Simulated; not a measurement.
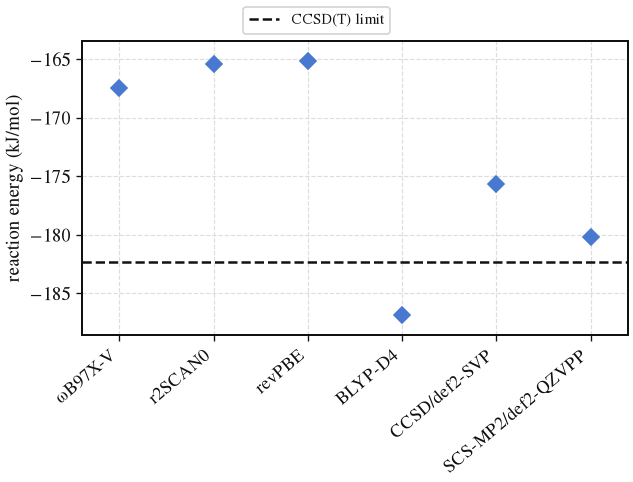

Electronic reaction energy of C₂H₆OSi (OC1C[SiH2]1) → C₂H₆OSi (CC[Si]O) [singlet] (SMILES in brackets) at several levels (functionals in def2-TZVPP unless a basis is named), isolated molecules at PBE0-D4 triple-zeta geometries, minima by their frequencies, no zero-point or thermal terms. The line is frozen-core CCSD(T) at the basis limit (MP2 extrapolated from triple and quadruple zeta, plus CCSD(T) less MP2 in a smaller set). No dispersion term is added to r2SCAN0 and revPBE. The distance of CCSD/def2-SVP and SCS-MP2/def2-QZVPP to the limit includes basis error.

**What range do the values span, the line included?**

From −186.8 kJ/mol (BLYP-D4) to −165.2 kJ/mol (revPBE).

**What do zero-point energy and temperature add?**

Zero-point change 12.0 kJ/mol; at 298.15 K and 1 bar the CCSD(T) limit plus thermal terms gives an enthalpy of reaction of −168.6 and a free energy of −173.9 kJ/mol (harmonic PBE0-D4 modes, ideal gas).

Known limits of this run: one conformer of each flexible molecule.
